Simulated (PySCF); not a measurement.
C7H8O2

```
atom    x (Å)    y (Å)    z (Å)
   C   2.5363  -0.0072  -0.3214
   O   1.4435  -0.8653  -0.5970
   C   0.2251  -0.3685  -0.2233
   C  -0.0682  -0.1089   1.2741
   C  -1.0952   0.7225   1.2771
   C  -1.4100   0.9656  -0.2024
   C  -1.9931  -0.3575  -0.7096
   C  -0.9719  -1.1964  -0.7188
   O  -0.1068   0.9188  -0.7655
   H   3.4168  -0.5171  -0.7059
   H   2.4066   0.9522  -0.8271
   H   2.6412   0.1631   0.7547
   H   0.4659  -0.5782   2.0747
   H  -1.6534   1.1443   2.0882
   H  -1.9299   1.8806  -0.4639
   H  -3.0234  -0.5072  -0.9592
   H  -0.8905  -2.2289  -0.9846
```

Geometry: GFN2-xTB.

Level of theory: PBE0/pcSseg-1, SCF density, gas phase, non-relativistic in PySCF 2.14.0.

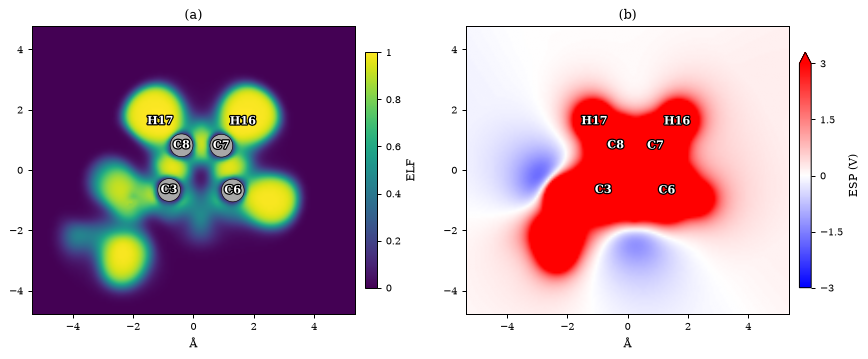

Figure 1. (a) ELF; (b) electrostatic potential on the plane of atoms C6, C7 and H16. Grey discs cover the atomic cores in the ELF map.

Read the bonding off the picture.

Answer. The plane passes through C and H nuclei. C–C (1.32 Å): the ELF peaks at about 0.90 between the atoms: a short, multiple covalent bond. C–H (1.07 Å): the ELF climbs to about 1 towards the hydrogen, as it does in any bond to H: a covalent bond by its length. C–C (1.54 Å): the ELF peaks at about 0.95 between the atoms; a covalent bond. The ELF also peaks beside O2, away from the bonds: lone-pair regions. In this plane, outside the dense part of the molecule, the potential is most negative (−1.7 V) near O2, which lies off the plane.

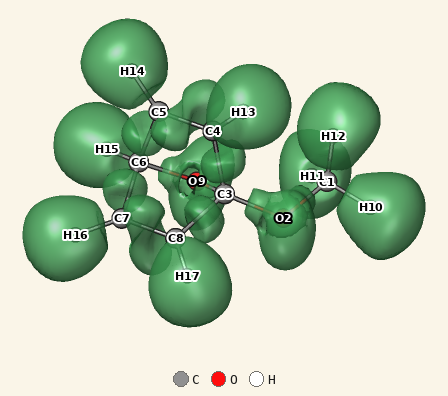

Figure 2. Isosurface of the ELF at 0.75 (green), seen across its widest extent. Only the valence region is drawn (cores and ρ < 0.01 e/Å³ removed).

Identify the bonds, lone pairs and shells in this picture.

Answer. At this value the surface marks out six regions between bonded C–C atoms (shared pairs), eight regions around hydrogen nuclei and two regions on O in which the atom's valence shell and bonds are merged. Along the contacts the grid gives the following. C–O (1.37 Å): the ELF peaks at about 0.90 between the atoms, as expected for a polar covalent bond.

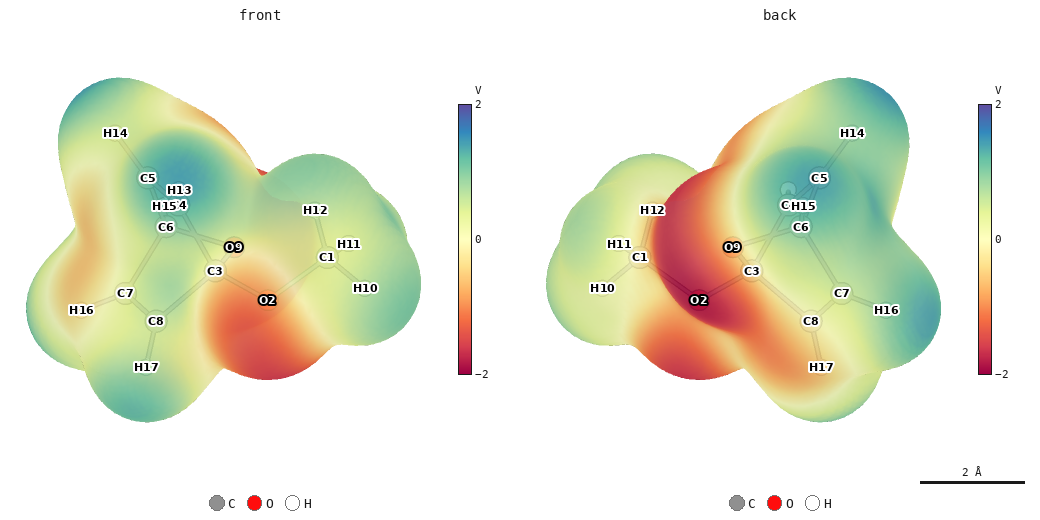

Figure 3. The molecular electrostatic potential painted on the density surface at 0.004 e/bohr³, seen from the front and from behind; the colour scale runs from red (negative) to blue (positive).

Describe the electrostatic potential map.

Answer. The most negative region (about −1.8 V, or −42 kcal/mol for a unit charge) lies over O9, the most positive (about +1.4 V, or +32 kcal/mol for a unit charge) over H13, H14, H15 and H16. O9 is a likely acceptor of a hydrogen bond.

How polar is the molecule by this calculation?

Answer. Its dipole moment is 1.67 D.

Time and hardware: the PBE0/pcSseg-1 NMR shielding run behind this (17 atoms in its input) took 36 s on one thread of Arm Neoverse V1, with a peak memory of 0.86 GiB. The host was shared with other jobs.
